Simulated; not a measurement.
**Geometry relaxation of Bi₂Al₃₀N₃₂ (part 1 of 2)**

The run: geometry relaxation of Bi₂Al₃₀N₃₂ (defect cell, 64 atoms in the cell). Method and program: DFT, PBEsol, PAW, plane waves.

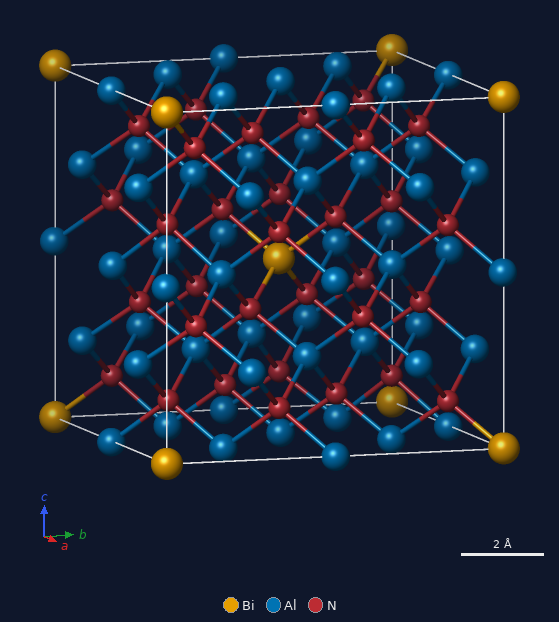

*The starting structure (ball-and-stick view of the cell of the calculation, seen slightly off an axis).*

**Results in brief**

| quantity | value |
| --- | --- |
| outcome | converged |
| electrons treated | 280 |
| free energy | −52409.7978 eV |
| Fermi energy | 10.660 eV |
| largest force (length of the vector) at the end | 0.009 eV/Å |
| hardware | 8 threads of Intel Xeon @ 2.50GHz, 14 GiB of memory available, shared host |
| wall time | 35 s (CPU time 3.8 min) |
| peak memory | 1.2 GiB |

**Notes**

Spin–orbit coupling is left out, which matters for Bi. The k-point mesh is coarse for a cell of this size, so the results may not be converged.

**The input**
```yaml
crystal:
  lattice:
    - [8.755444, 0.000000, 0.000000]
    - [0.000000, 8.755444, 0.000000]
    - [0.000000, 0.000000, 8.755444]
  atoms:
    - { symbol: Bi, position: [0.000353, 0.999822, 0.000846] }
    - { symbol: Bi, position: [0.500093, 0.497922, 0.497207] }
    - { symbol: Al, position: [0.994558, 0.998789, 0.500592] }
    - { symbol: Al, position: [0.999614, 0.500715, 0.999093] }
    - { symbol: Al, position: [0.000728, 0.499971, 0.499189] }
    - { symbol: Al, position: [0.503391, 0.999854, 0.996562] }
    - { symbol: Al, position: [0.503160, 0.004146, 0.497937] }
    - { symbol: Al, position: [0.503256, 0.501995, 0.001290] }
    - { symbol: Al, position: [0.251200, 0.250803, 0.997787] }
    - { symbol: Al, position: [0.252237, 0.247813, 0.500990] }
    - { symbol: Al, position: [0.251834, 0.754457, 0.999270] }
    - { symbol: Al, position: [0.248139, 0.752517, 0.496692] }
    - { symbol: Al, position: [0.749414, 0.250431, 0.001442] }
    - { symbol: Al, position: [0.746837, 0.245969, 0.495171] }
    - { symbol: Al, position: [0.746916, 0.750382, 0.003908] }
    - { symbol: Al, position: [0.747441, 0.752583, 0.501016] }
    - { symbol: Al, position: [0.251340, 0.997429, 0.251573] }
    - { symbol: Al, position: [0.248411, 0.997730, 0.752056] }
    - { symbol: Al, position: [0.247755, 0.501344, 0.249044] }
    - { symbol: Al, position: [0.248917, 0.499498, 0.747903] }
    - { symbol: Al, position: [0.748387, 0.997709, 0.250209] }
    - { symbol: Al, position: [0.748545, 0.999085, 0.752473] }
    - { symbol: Al, position: [0.747334, 0.499635, 0.251570] }
    - { symbol: Al, position: [0.753018, 0.499778, 0.751217] }
    - { symbol: Al, position: [0.001562, 0.252287, 0.248608] }
    - { symbol: Al, position: [0.003091, 0.245514, 0.751038] }
    - { symbol: Al, position: [0.999736, 0.747654, 0.251219] }
    - { symbol: Al, position: [0.000172, 0.751286, 0.754630] }
    - { symbol: Al, position: [0.497688, 0.252411, 0.250012] }
    - { symbol: Al, position: [0.500207, 0.245762, 0.747051] }
    - { symbol: Al, position: [0.499578, 0.753398, 0.247947] }
    - { symbol: Al, position: [0.503583, 0.750732, 0.752362] }
    - { symbol: N, position: [0.124635, 0.126608, 0.129271] }
    - { symbol: N, position: [0.123732, 0.128433, 0.628291] }
    - { symbol: N, position: [0.126070, 0.622999, 0.120077] }
    - { symbol: N, position: [0.122463, 0.626035, 0.623682] }
    - { symbol: N, position: [0.624376, 0.129012, 0.126171] }
    - { symbol: N, position: [0.621107, 0.126866, 0.626172] }
    - { symbol: N, position: [0.626062, 0.627355, 0.123411] }
    - { symbol: N, position: [0.622373, 0.626102, 0.626364] }
    - { symbol: N, position: [0.374859, 0.380245, 0.125469] }
    - { symbol: N, position: [0.371495, 0.373437, 0.625199] }
    - { symbol: N, position: [0.374039, 0.874848, 0.129661] }
    - { symbol: N, position: [0.377110, 0.873691, 0.626224] }
    - { symbol: N, position: [0.873128, 0.375850, 0.126471] }
    - { symbol: N, position: [0.874040, 0.375340, 0.626878] }
    - { symbol: N, position: [0.873420, 0.876223, 0.123973] }
    - { symbol: N, position: [0.876169, 0.874873, 0.625085] }
    - { symbol: N, position: [0.376350, 0.126424, 0.372521] }
    - { symbol: N, position: [0.376696, 0.123425, 0.873686] }
    - { symbol: N, position: [0.377235, 0.622443, 0.373150] }
    - { symbol: N, position: [0.380213, 0.625921, 0.874952] }
    - { symbol: N, position: [0.876220, 0.127700, 0.370193] }
    - { symbol: N, position: [0.877945, 0.123174, 0.878067] }
    - { symbol: N, position: [0.876092, 0.622861, 0.375844] }
    - { symbol: N, position: [0.876097, 0.625453, 0.876977] }
    - { symbol: N, position: [0.124778, 0.378664, 0.373074] }
    - { symbol: N, position: [0.126410, 0.375728, 0.875798] }
    - { symbol: N, position: [0.125414, 0.874428, 0.371928] }
    - { symbol: N, position: [0.123967, 0.873496, 0.879321] }
    - { symbol: N, position: [0.621372, 0.373179, 0.374771] }
    - { symbol: N, position: [0.627457, 0.377630, 0.876056] }
    - { symbol: N, position: [0.625011, 0.877618, 0.372798] }
    - { symbol: N, position: [0.624622, 0.873106, 0.874007] }
  symmetry: { detect: false }
kpoints:
  mp_grid: { grid: [1, 1, 1], shift: [0.25, 0.25, 0.25] }
hamiltonian:
  xc: pbesol
scf:
  occupations: { method: fermi_dirac, width: 0.01 }
relax:
  f_tol: 0.03
  max_steps: 80
  escape_saddle: false
  adjacent_minimum: "off"
output:
  forces: true
  eigenvalues: true
  populations: true
```

Run as:
```bash
dft run in.yaml --threads 8 --pin off --max-ram 13300MiB --runs-dir r --events-out ev --progress --plain
```

**The program's output**
```
Pseudopotentials: kind: paw
Functional definition: PBEsol
  exchange = pbesol_x
  correlation = pbesol_c
Crystal: 64 atoms, lattice volume = 671.173 Å³
Basis set: ecut = 420 eV, 13205 PW (Γ), exchange–correlation on 120×120×120 points (8 copies of the dense FFT grid, shifted against one another)
Bands: 204, of which v1, the nominal top of the filled ones, is band 140 counted from 1 (139 counted from 0)
Symmetry: 1 space group operations
k-points: 1
Non-local potential: Bi, projectors of the file, l = 0: 2, l = 1: 2, l = 2: 2, l = 3: 2
Non-local potential: Al, projectors of the file, l = 0: 2, l = 1: 2, l = 2: 1
Non-local potential: N, projectors of the file, l = 0: 2, l = 1: 2, l = 2: 1
PAW form: soft (Blöchl's): semilocal exchange-correlation on the pseudo side does not see the compensation charge
PAW frozen core: Bi, regenerated for the run's functional, and the local potential with it (the file was generated under x = pbe(κ = 0.804, μ = 0.2195149727645171), c = pbe(β = 0.06672455060314922))
PAW frozen core: Al, regenerated for the run's functional, and the local potential with it (the file was generated under x = pbe(κ = 0.804, μ = 0.2195149727645171), c = pbe(β = 0.06672455060314922))
PAW frozen core: N, regenerated for the run's functional, and the local potential with it (the file was generated under x = pbe(κ = 0.804, μ = 0.2195149727645171), c = pbe(β = 0.06672455060314922))
PAW one-centre angular grid: Bi, 590 points (default); XC on 64 Gauss nodes
PAW one-centre angular grid: Al, 110 points (default); XC on 64 Gauss nodes
PAW one-centre angular grid: N, 110 points (default); XC on 64 Gauss nodes
Initial density: superposition of atomic densities (neutral atoms: chi_scale 0, normalization atom), corrected by the library's trained network
Initial wavefunctions: pseudopotential atomic-orbital guess
Functional: x = pbesol(κ = 0.804, μ = 0.12345679012345678), c = pbesol(β = 0.046)
SCF iter   1: F=—  HF=-52398.871082 eV  |F-HF|=—  |Δ(HF+E_count)|=         —  Δρ=1.51e-2  dr2=2.24e0  ethr=1.77e-3  ⟨swp⟩=6.0  Hψ=923  notcnv=0  defer=34
preconditioner: auto → Resta (q_TF=auto, 2.358 Å⁻¹)  ε∞=4.2  [insulator: Δε(μ)=0.044 eV  Ē_g=12.969 eV  σ=0.010 eV  W_gap=0.80  n_scr=146 (ndim 8)  ℏωp=23.1 eV  f_vac=0.000  D(μ)=36.26/eV (n_scr^D=340)  ε∞_Penn≈4.2]
SCF iter   2: F=—  HF=-52398.380580 eV  |F-HF|=—  |Δ(HF+E_count)|=   4.91e-1  Δρ=5.73e-3  dr2=3.98e-1  ethr=8.01e-4  ⟨swp⟩=2.0  Hψ=240  notcnv=0  defer=57
SCF iter   3: F=—  HF=-52398.295401 eV  |F-HF|=—  |Δ(HF+E_count)|=   8.52e-2  Δρ=2.81e-3  dr2=1.26e-1  ethr=1.42e-4  ⟨swp⟩=3.0  Hψ=251  notcnv=0  defer=57
SCF iter   4: F=—  HF=-52398.284666 eV  |F-HF|=—  |Δ(HF+E_count)|=   1.07e-2  Δρ=1.45e-3  dr2=3.06e-2  ethr=4.50e-5  ⟨swp⟩=3.0  Hψ=157  notcnv=0  defer=57
SCF iter   5: F=—  HF=-52398.282326 eV  |F-HF|=—  |Δ(HF+E_count)|=   2.34e-3  Δρ=8.21e-4  dr2=1.09e-2  ethr=1.09e-5  ⟨swp⟩=3.0  Hψ=157  notcnv=0  defer=57
SCF iter   6: F=—  HF=-52398.279829 eV  |F-HF|=—  |Δ(HF+E_count)|=   2.50e-3  Δρ=3.12e-4  dr2=1.41e-3  ethr=3.88e-6  ⟨swp⟩=1.0  Hψ=204  notcnv=0  defer=57
SCF iter   7: F=—  HF=-52398.279676 eV  |F-HF|=—  |Δ(HF+E_count)|=   1.53e-4  Δρ=9.80e-5  dr2=1.24e-4  ethr=5.02e-7  ⟨swp⟩=2.0  Hψ=149  notcnv=0  defer=57
SCF iter   8: F=—  HF=-52398.279669 eV  |F-HF|=—  |Δ(HF+E_count)|=   7.24e-6  Δρ=4.62e-5  dr2=3.11e-5  ethr=4.45e-8  ⟨swp⟩=2.0  Hψ=244  notcnv=0  defer=57
SCF iter   9: F=-52398.279667 eV  HF=-52398.279668 eV  |F-HF|=9.39e-7  |Δ(HF+E_count)|=   1.29e-6  Δρ=1.12e-5  dr2=1.69e-6  ethr=8.04e-9  ⟨swp⟩=18.0  Hψ=1352  notcnv=0
SCF 1 converged in 9 iterations: F = -52398.279667 eV  dr2 = 1.69e-6
  greatest PAW one-centre occupation: 0.991 electrons in one spin orbital (limit 2), on the Bi atom at site 0 (counted from 0), in its partial waves of l = 2
relax step   1: F+E_penalty+E_count = -52398.27966672 eV  Δ(F+E_penalty+E_count) = +0.000e0 eV  max|allowed force component| = 5.060e0 eV/Å  Δτ_max = 0.0000 Å  (9 SCF iters, dr2 threshold 2.25e-5 eV, accepted)
Initial density: handed on by an earlier stage of this run
Initial wavefunctions: those handed on with the density
iter 1 solved again at ethr=9.72e-4 eV; its pass at ethr=3.10e-3 eV (dr2=2.72e0 eV) is discarded
SCF iter   1: F=—  HF=-52407.585122 eV  |F-HF|=—  |Δ(HF+E_count)|=         —  Δρ=1.70e-2  dr2=2.72e0  ethr=9.72e-4  ⟨swp⟩=1.0  Hψ=868  notcnv=0  defer=54
preconditioner: auto → Resta (q_TF=auto, 2.358 Å⁻¹)  ε∞=4.1  [insulator: Δε(μ)=0.703 eV  Ē_g=13.041 eV  σ=0.010 eV  W_gap=1.00  n_scr=146 (ndim 8)  ℏωp=23.1 eV  f_vac=0.000  D(μ)=0.00/eV (n_scr^D=0)  ε∞_Penn≈4.1]
SCF iter   2: F=—  HF=-52406.942459 eV  |F-HF|=—  |Δ(HF+E_count)|=   6.43e-1  Δρ=9.44e-3  dr2=9.16e-1  ethr=9.72e-4  ⟨swp⟩=3.0  Hψ=157  notcnv=0  defer=54
SCF iter   3: F=—  HF=-52406.634291 eV  |F-HF|=—  |Δ(HF+E_count)|=   3.08e-1  Δρ=1.37e-3  dr2=1.72e-2  ethr=3.27e-4  ⟨swp⟩=4.0  Hψ=349  notcnv=0  defer=59
SCF iter   4: F=—  HF=-52406.629046 eV  |F-HF|=—  |Δ(HF+E_count)|=   5.25e-3  Δρ=3.71e-4  dr2=9.74e-4  ethr=6.14e-6  ⟨swp⟩=3.0  Hψ=249  notcnv=0  defer=59
iter 5 did not close the SCF: its close was put off for the readings that it lacked (scf_convergence_deferred on its scf_iter line)
SCF iter   5: F=-52406.628908 eV  HF=-52406.628960 eV  |F-HF|=5.20e-5  |Δ(HF+E_count)|=   8.53e-5  Δρ=9.69e-5  dr2=8.07e-5  ethr=3.48e-7  ⟨swp⟩=2.0  Hψ=344  notcnv=0  defer=59
SCF iter   6: F=-52406.628947 eV  HF=-52406.628949 eV  |F-HF|=2.75e-6  |Δ(HF+E_count)|=   1.11e-5  Δρ=2.51e-5  dr2=4.86e-6  ethr=2.88e-8  ⟨swp⟩=17.0  Hψ=1433  notcnv=0
SCF 2 converged in 6 iterations: F = -52406.628947 eV  dr2 = 4.86e-6
relax step   2: F+E_penalty+E_count = -52406.62894661 eV  Δ(F+E_penalty+E_count) = -8.349e0 eV  max|allowed force component| = 2.854e0 eV/Å  Δτ_max = 0.1953 Å  (6 SCF iters, dr2 threshold 1.00e-4 eV, accepted)
preconditioner: auto → Resta (q_TF=auto, 2.358 Å⁻¹)  ε∞=3.9  [insulator: Δε(μ)=1.165 eV  Ē_g=14.050 eV  σ=0.010 eV  W_gap=1.00  n_scr=146 (ndim 8)  ℏωp=24.0 eV  f_vac=0.000  D(μ)=0.00/eV (n_scr^D=0)  ε∞_Penn≈3.9]
relax step   3: F+E_penalty+E_count = -52409.64809372 eV  Δ(F+E_penalty+E_count) = -3.019e0 eV  max|allowed force component| = 5.026e-1 eV/Å  Δτ_max = 0.1958 Å  (6 SCF iters, dr2 threshold 1.00e-4 eV, accepted)
preconditioner: auto → Resta (q_TF=auto, 2.358 Å⁻¹)  ε∞=3.9  [insulator: Δε(μ)=1.377 eV  Ē_g=14.057 eV  σ=0.010 eV  W_gap=1.00  n_scr=146 (ndim 8)  ℏωp=24.0 eV  f_vac=0.000  D(μ)=0.00/eV (n_scr^D=0)  ε∞_Penn≈3.9]
relax step   4: F+E_penalty+E_count = -52409.79040024 eV  Δ(F+E_penalty+E_count) = -1.423e-1 eV  max|allowed force component| = 9.145e-2 eV/Å  Δτ_max = 0.0366 Å  (6 SCF iters, dr2 threshold 1.58e-5 eV, accepted)
preconditioner: auto → Resta (q_TF=auto, 2.358 Å⁻¹)  ε∞=3.9  [insulator: Δε(μ)=1.357 eV  Ē_g=14.058 eV  σ=0.010 eV  W_gap=1.00  n_scr=146 (ndim 8)  ℏωp=24.0 eV  f_vac=0.000  D(μ)=0.00/eV (n_scr^D=0)  ε∞_Penn≈3.9]
relax step   5: F+E_penalty+E_count = -52409.79292780 eV  Δ(F+E_penalty+E_count) = -2.528e-3 eV  max|allowed force component| = 1.001e-1 eV/Å  Δτ_max = 0.0251 Å  (6 SCF iters, accepted)
preconditioner: auto → Resta (q_TF=auto, 2.358 Å⁻¹)  ε∞=3.9  [insulator: Δε(μ)=1.355 eV  Ē_g=14.058 eV  σ=0.010 eV  W_gap=1.00  n_scr=146 (ndim 8)  ℏωp=24.0 eV  f_vac=0.000  D(μ)=0.00/eV (n_scr^D=0)  ε∞_Penn≈3.9]
SCF iter   6: F=-52409.797431 eV  HF=-52409.797431 eV  |F-HF|=1.22e-9  |Δ(HF+E_count)|=   4.27e-9  Δρ=5.94e-7  dr2=2.32e-9  ethr=1.41e-11  ⟨swp⟩=11.0  Hψ=995  notcnv=0
SCF 6 converged in 6 iterations: F = -52409.797431 eV  dr2 = 2.32e-9
  greatest PAW one-centre occupation: 0.988 electrons in one spin orbital (limit 2), on the Bi atom at site 1 (counted from 0), in its partial waves of l = 2
relax step   6: F+E_penalty+E_count = -52409.79743063 eV  Δ(F+E_penalty+E_count) = -4.503e-3 eV  max|allowed force component| = 5.230e-2 eV/Å  Δτ_max = 0.0097 Å  (6 SCF iters, accepted)
SCF iter   1: F=—  HF=-52409.800065 eV  |F-HF|=—  |Δ(HF+E_count)|=         —  Δρ=1.23e-3  dr2=1.31e-2  ethr=2.70e-5  ⟨swp⟩=4.0  Hψ=386  notcnv=0  defer=58
preconditioner: auto → Resta (q_TF=auto, 2.358 Å⁻¹)  ε∞=3.9  [insulator: Δε(μ)=1.349 eV  Ē_g=14.058 eV  σ=0.010 eV  W_gap=1.00  n_scr=146 (ndim 8)  ℏωp=24.0 eV  f_vac=0.000  D(μ)=0.00/eV (n_scr^D=0)  ε∞_Penn≈3.9]
SCF iter   2: F=—  HF=-52409.797567 eV  |F-HF|=—  |Δ(HF+E_count)|=   2.50e-3  Δρ=5.08e-4  dr2=2.45e-3  ethr=4.67e-6  ⟨swp⟩=2.0  Hψ=378  notcnv=0  defer=58
SCF iter   3: F=—  HF=-52409.796906 eV  |F-HF|=—  |Δ(HF+E_count)|=   6.61e-4  Δρ=9.43e-5  dr2=8.38e-5  ethr=8.74e-7  ⟨swp⟩=2.0  Hψ=243  notcnv=0  defer=58
SCF iter   4: F=—  HF=-52409.796109 eV  |F-HF|=—  |Δ(HF+E_count)|=   7.97e-4  Δρ=2.03e-5  dr2=2.89e-6  ethr=2.99e-8  ⟨swp⟩=2.0  Hψ=244  notcnv=0  defer=58
SCF iter   5: F=—  HF=-52409.796108 eV  |F-HF|=—  |Δ(HF+E_count)|=   5.64e-7  Δρ=4.16e-6  dr2=1.33e-7  ethr=1.03e-9  ⟨swp⟩=2.0  Hψ=286  notcnv=0  defer=58
SCF iter   6: F=-52409.796108 eV  HF=-52409.796108 eV  |F-HF|=5.73e-9  |Δ(HF+E_count)|=   1.98e-8  Δρ=1.04e-6  dr2=8.39e-9  ethr=3.57e-11  ⟨swp⟩=14.0  Hψ=1143  notcnv=0
SCF 7 converged in 6 iterations: F = -52409.796108 eV  dr2 = 8.39e-9
  greatest PAW one-centre occupation: 0.988 electrons in one spin orbital (limit 2), on the Bi atom at site 0 (counted from 0), in its partial waves of l = 2
relax step   7: F+E_penalty+E_count = -52409.79610821 eV  Δ(F+E_penalty+E_count) = +1.322e-3 eV  max|allowed force component| = 4.402e-2 eV/Å  Δτ_max = 0.0164 Å  (6 SCF iters, rejected (line search))
SCF iter   1: F=—  HF=-52409.800764 eV  |F-HF|=—  |Δ(HF+E_count)|=         —  Δρ=1.01e-3  dr2=8.88e-3  ethr=3.21e-5  ⟨swp⟩=3.0  Hψ=385  notcnv=0  defer=58
preconditioner: auto → Resta (q_TF=auto, 2.358 Å⁻¹)  ε∞=3.9  [insulator: Δε(μ)=1.351 eV  Ē_g=14.057 eV  σ=0.010 eV  W_gap=1.00  n_scr=146 (ndim 8)  ℏωp=24.0 eV  f_vac=0.000  D(μ)=0.00/eV (n_scr^D=0)  ε∞_Penn≈3.9]
SCF iter   2: F=—  HF=-52409.799031 eV  |F-HF|=—  |Δ(HF+E_count)|=   1.73e-3  Δρ=4.26e-4  dr2=1.73e-3  ethr=3.17e-6  ⟨swp⟩=2.0  Hψ=377  notcnv=0  defer=58
SCF iter   3: F=—  HF=-52409.798557 eV  |F-HF|=—  |Δ(HF+E_count)|=   4.74e-4  Δρ=7.55e-5  dr2=5.31e-5  ethr=6.19e-7  ⟨swp⟩=2.0  Hψ=243  notcnv=0  defer=58
SCF iter   4: F=—  HF=-52409.797779 eV  |F-HF|=—  |Δ(HF+E_count)|=   7.77e-4  Δρ=1.65e-5  dr2=1.92e-6  ethr=1.90e-8  ⟨swp⟩=2.0  Hψ=244  notcnv=0  defer=58
iter 5 did not close the SCF: its close was put off for the readings that it lacked (scf_convergence_deferred on its scf_iter line)
SCF iter   5: F=-52409.797779 eV  HF=-52409.797779 eV  |F-HF|=4.20e-8  |Δ(HF+E_count)|=   3.65e-7  Δρ=3.41e-6  dr2=8.98e-8  ethr=6.84e-10  ⟨swp⟩=2.0  Hψ=286  notcnv=0  defer=58
SCF iter   6: F=-52409.797779 eV  HF=-52409.797779 eV  |F-HF|=3.59e-9  |Δ(HF+E_count)|=   1.39e-8  Δρ=8.37e-7  dr2=5.36e-9  ethr=3.21e-11  ⟨swp⟩=11.0  Hψ=1099  notcnv=0
SCF 8 converged in 6 iterations: F = -52409.797779 eV  dr2 = 5.36e-9
relax step   8: F+E_penalty+E_count = -52409.79777897 eV  Δ(F+E_penalty+E_count) = -3.483e-4 eV  max|allowed force component| = 8.060e-3 eV/Å  Δτ_max = 0.0045 Å  (6 SCF iters, accepted)
```

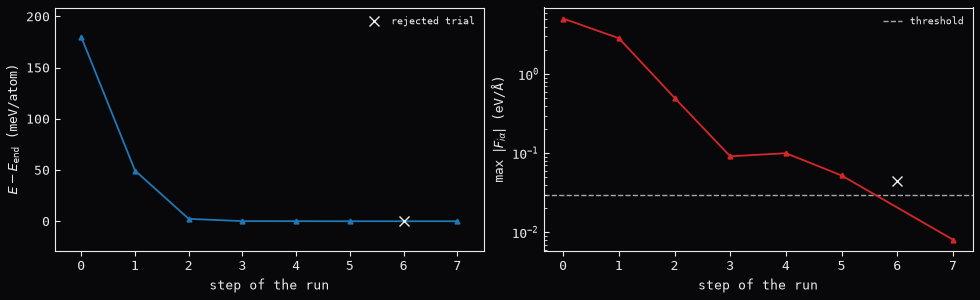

*Progress of the relaxation, step by step (the first geometry is step 0 here and step 1 in the log).*
